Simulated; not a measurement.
```sh
dft run in.yaml --threads 2 --pin off --events-out ev --progress --plain --max-ram 4352MiB
```

```yaml
crystal:
  periodic: [false, false, false]
  atoms:
    - {symbol: S, position_ang: [-2.580602, 0.460661, -0.727599]}
    - {symbol: Al, position_ang: [-0.995201, 0.258554, 0.778088]}
    - {symbol: C, position_ang: [0.792699, -0.237886, 0.190517]}
    - {symbol: S, position_ang: [1.087013, 1.369790, 0.289263]}
    - {symbol: H, position_ang: [-1.740660, 0.318639, -1.766683]}
    - {symbol: H, position_ang: [-1.370984, 0.246761, 2.305787]}
    - {symbol: H, position_ang: [1.570018, -0.920121, -0.150555]}
basis:
  gaussian: {orbitals: def2-TZVPP}
hamiltonian: {xc: {name: B3LYP}, dispersion: d4}
```

Work out the structure from the coordinates.

It has 7 atoms: 1 carbon, 3 hydrogen, 1 aluminium and 2 sulfur (CH3AlS2). This geometry has C1 symmetry. Coordination, clear cases only: 1 S bent.

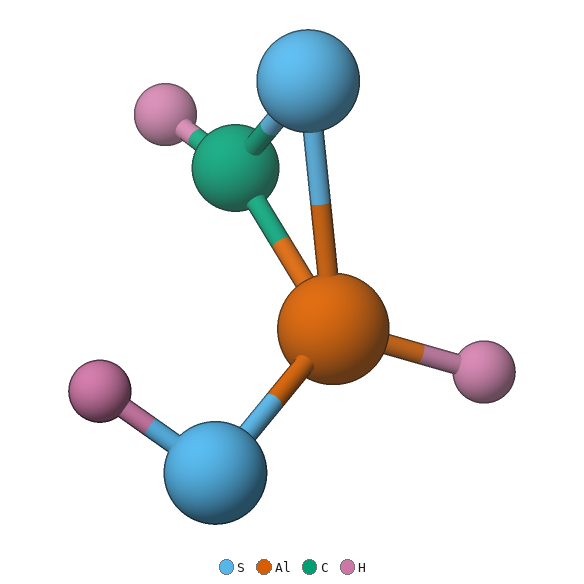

Run time: the B3LYP-D4/def2-TZVPP run behind this (7 atoms in its input) needed 3 s on 2 threads of AMD EPYC 7B13. The host was shared, so the time is rough. The program was a development build.
